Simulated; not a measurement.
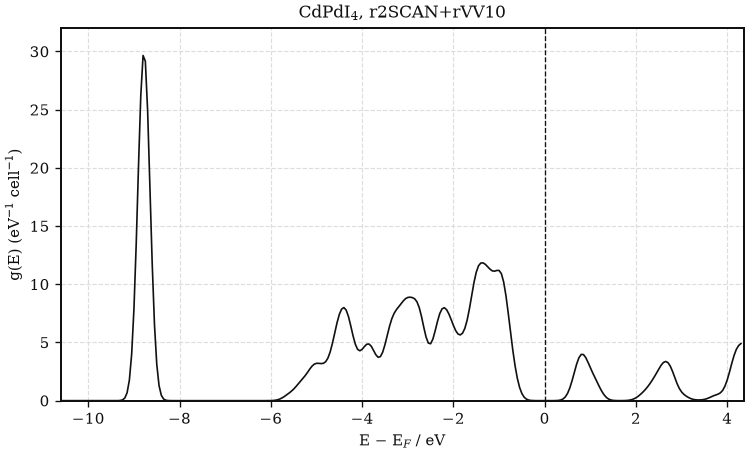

Density of states. Energies are counted from the Fermi level. The curve is built from the levels of the k mesh with Gaussians 0.3 eV wide, which also blur the band edges.

Structure: CdPdI4, space group I-4, 6 atoms in the cell, InPS4-82 type type; a = 6.63 Å, b = 6.63 Å, c = 6.63 Å, α = 109.27°, β = 109.27°, γ = 109.87°.

DFT, r2SCAN+rVV10, plane waves, PAW, no spin polarisation, 6×6×6 k mesh, 500 eV cutoff, Fermi-Dirac smearing of 0.03 eV.

### Metal or insulator, going by the density of states?

There is a gap; over the k points computed it is 1.20 eV (indirect; the smallest direct gap is 1.43 eV).

### How wide is the upper valence band?

The upper group of valence states starts about 5.1 eV under the valence-band top (which lies at −0.6 eV on this axis), with a gap beneath it; it holds about 32 electrons a cell.

Spin-orbit coupling is left out, which matters for I.

Time and hardware: the r2SCAN+rVV10 single point behind this (6 atoms in its input) took 2.4 min on 2 threads of Intel Xeon at 2.5 GHz (Skylake/Cascade Lake), with a peak memory of 1.6 GiB. The host was shared, and the program was a development build.
